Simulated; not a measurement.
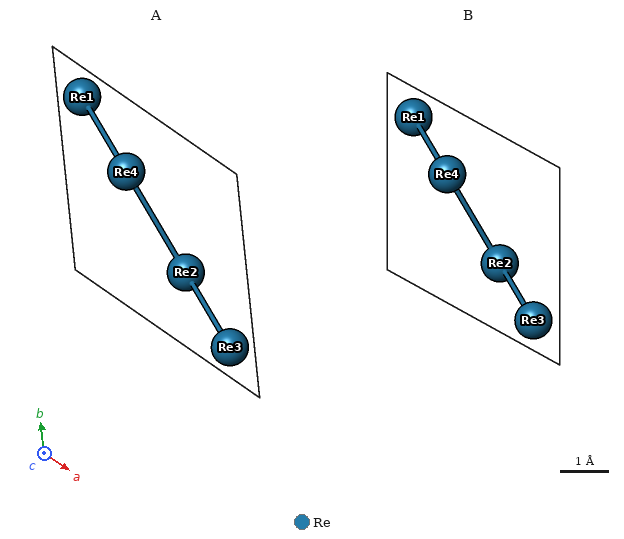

Two geometries of a crystal of Re (built on the alpha-gallium_64 type) (coarse preliminary run), drawn at one scale. One is the start of a relaxation, the other its converged end. Style: ball-and-stick. Shown: the cell of the calculation, along the c axis.

All numbers below come from DFT r2SCAN, scalar-relativistic, plane waves, PAW. Set-up: plane-wave cutoff 500 eV; k-point mesh 6 × 6 × 4; occupations gaussian; smearing width 0.1 eV; no spin polarisation; cell and atoms relaxed; force threshold 0.04 eV/Å; at most 70 steps.

Q: Which geometry has the lower energy?

A: Structure A is the relaxed one. Case: alpha-gallium type (Cmce, No. 64). The largest moves relative to the cell, 0.14 Å, are those of Re1, Re2, Re3 and Re4. Re1 goes along [−1 1 −3]. The volume changes by +7.8 %, with a = b 4.123 → 4.697 Å (+13.9 %), c 4.196 → 4.018 Å (−4.2 %), γ 118.9° → 130.6°. Among the contacts that change: Re1–Re3 2.264 → 2.482 Å, Re1–Re4 2.514 → 2.708 Å, Re1–Re3 (another image) 2.596 → 2.701 Å. The space group stays Cmce (No. 64). Over 9 accepted moves (10 points after the start) the energy falls by 1.952 eV per cell of the calculation. The largest force component goes from 1.1 to 0.0084 eV/Å. The pressure goes from 45.36 to −0.03 GPa. The SCF was repeated once at an unchanged geometry on a basis and grid sized afresh for the cell, which shifted the energy by 7.0 meV per cell of the calculation at most.

Limits of the set-up: the k-point mesh is coarse for a cell with partly filled bands.

Cost: the r2SCAN cell relaxation behind this (4 atoms in its input) took 2.4 min of wall time on one thread (processor not recorded). The program was a development build.
